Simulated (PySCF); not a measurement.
**Two runs on SiH$_{4}$**

System: SiH$_{4}$.
Method of run A: RKS PBE0-D4/def2-TZVPP, density fitting (PySCF 2.14.0).

The geometry comes from this level: PBE0-D4/def2-TZVP. Text and figures count atoms from 1; the logs count them from 0 in places.

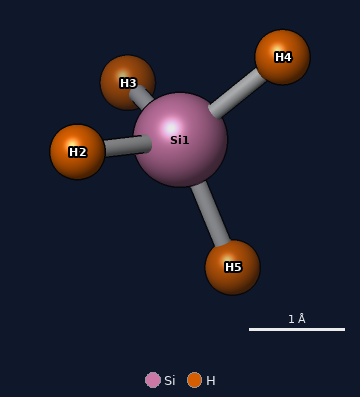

Figure 1. The structure (ball-and-stick view, seen at a tilt; atoms are numbered from 1 in the order of the input). Bond lengths as drawn: H–Si 1.48 Å.

Input, run A:
```python
import json, numpy as np
from pyscf import gto, scf, dft, mp, cc
EV, BOHR = 27.211386245988, 0.529177210903
mol = gto.M(atom="""
Si 0.917045 0.737551 0.532811
H 0.485882 -0.524465 -0.119553
H 2.367613 0.664028 0.841525
H 0.662745 1.879124 -0.381667
H 0.152363 0.930577 1.790644
""", basis="def2-tzvpp", charge=0, spin=0, max_memory=7225, verbose=0)
def mean_field(mol, dm=None):
    mf = dft.RKS(mol, xc="pbe0").density_fit()
    mf.conv_tol = 1e-9; mf.grids.level = 4
    mf.kernel(dm0=dm)
    if not mf.converged: mf = mf.newton().run(mf.mo_coeff, mf.mo_occ)
    assert mf.converged
    return mf
def d4(mol):
    from pyscf.dispersion.dftd4 import DFTD4Dispersion
    real = gto.M(atom=[(mol.atom_pure_symbol(i), mol.atom_coord(i)) for i in range(5)], unit='B', charge=mol.charge, spin=None, basis='def2-svp', verbose=0)
    r = DFTD4Dispersion(real, xc="pbe0", atm=True).get_dispersion(grad=True); return r["energy"], r["gradient"]
def energy_and_gradient(mol, dm=None):
    mf = mean_field(mol, dm); e, g = d4(mol)
    return mf, (mf.e_tot + e) * EV, (mf.nuc_grad_method().kernel()[:5] + g) * EV / BOHR
out = {}
mf = mean_field(mol); e = d4(mol)[0]
out.update(energy=(mf.e_tot + e) * EV, converged=True, dispersion=e * EV)
out['s2'] = mf.spin_square()[0]; out['nelec'] = mol.nelec
print(f"Total energy {out['energy']:.6f} eV, <S^2> {out['s2']:.4f}")
json.dump(out, open("out.json", "w"), default=float)
```

Launched with:
```bash
OMP_NUM_THREADS=4 python run.py
```

Hardware: 4 threads of AMD EPYC, 23 GiB of memory available, shared host.

Output (run A):
```
Total energy -7939.137389 eV, <S^2> 0.0000
```

The input of run B differs as follows (lines with − go, lines with + come):
```diff
-    mf = dft.RKS(mol, xc="pbe0").density_fit()
+    mf = dft.RKS(mol, xc="pbe").density_fit()
-    r = DFTD4Dispersion(real, xc="pbe0", atm=True).get_dispersion(grad=True); return r["energy"], r["gradient"]
+    r = DFTD4Dispersion(real, xc="pbe", atm=True).get_dispersion(grad=True); return r["energy"], r["gradient"]
```

What does this change do to the results?

The total energies belong to different models, so their difference says nothing on which is more stable or more accurate. The functional changes from PBE0 to PBE.

Output (run B):
```
Total energy -7938.199437 eV, <S^2> 0.0000
```

The two runs side by side:

| quantity | run A | run B |
| --- | --- | --- |
| outcome | converged | converged |
| total energy (hartree) | −291.757918 | −291.723449 |
| basis functions | 98 | 98 |
| wall time (shared host) | 1.7 s | 1.9 s |
